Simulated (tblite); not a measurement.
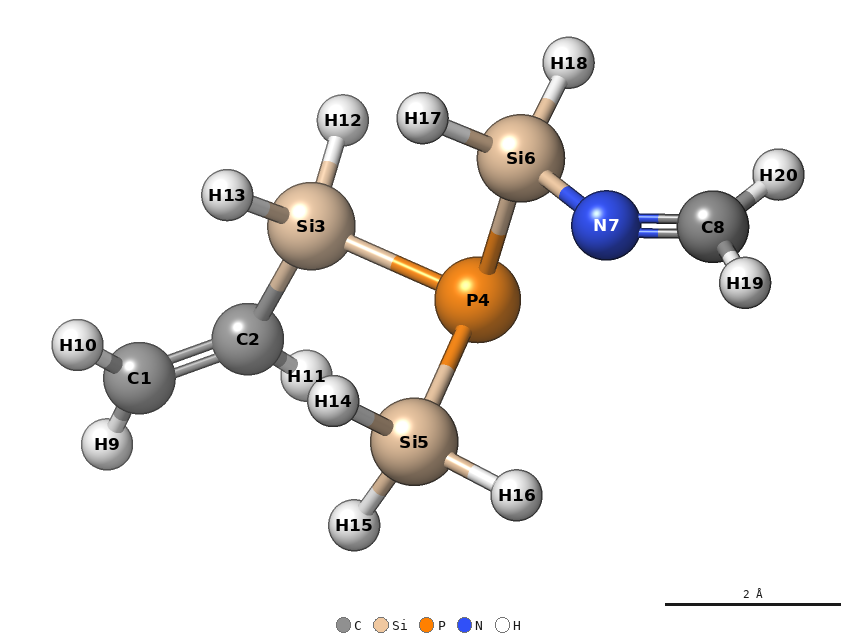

The atoms are numbered. The geometry was computed by an optimisation with GFN2-xTB. A GFN2-xTB frequency run at this geometry shows a minimum.

Q: Describe the coordination of atom 1.

A: C1 has 3 neighbours (C2 at 1.32, H9 at 1.08, H10 at 1.08 Å); the arrangement is trigonal planar.

Q: Describe the coordination of atom 6.

A: Si6 has 4 neighbours (P4 at 2.23, N7 at 1.71, H17 at 1.46, H18 at 1.47 Å); the arrangement is tetrahedral.

Q: Describe the coordination of atom 2.

A: C2 has 3 neighbours (C1 at 1.32, Si3 at 1.88, H11 at 1.08 Å); the arrangement is trigonal planar.

Q: What is the geometry at Si3?

A: Si3 has 4 neighbours (C2 at 1.88, P4 at 2.23, H12 at 1.47, H13 at 1.47 Å); the arrangement is tetrahedral.

Q: What is the dihedral angle P4–Si6–N7–C8?

A: 104° in size, that is anticlinal.

Time and hardware: the GFN2-xTB harmonic vibrations run behind this (20 atoms in its input) took 1.1 s of wall time on one thread of Arm Neoverse V2, with a peak memory of 0.18 GiB. The host was shared with other jobs, which can slow a run.
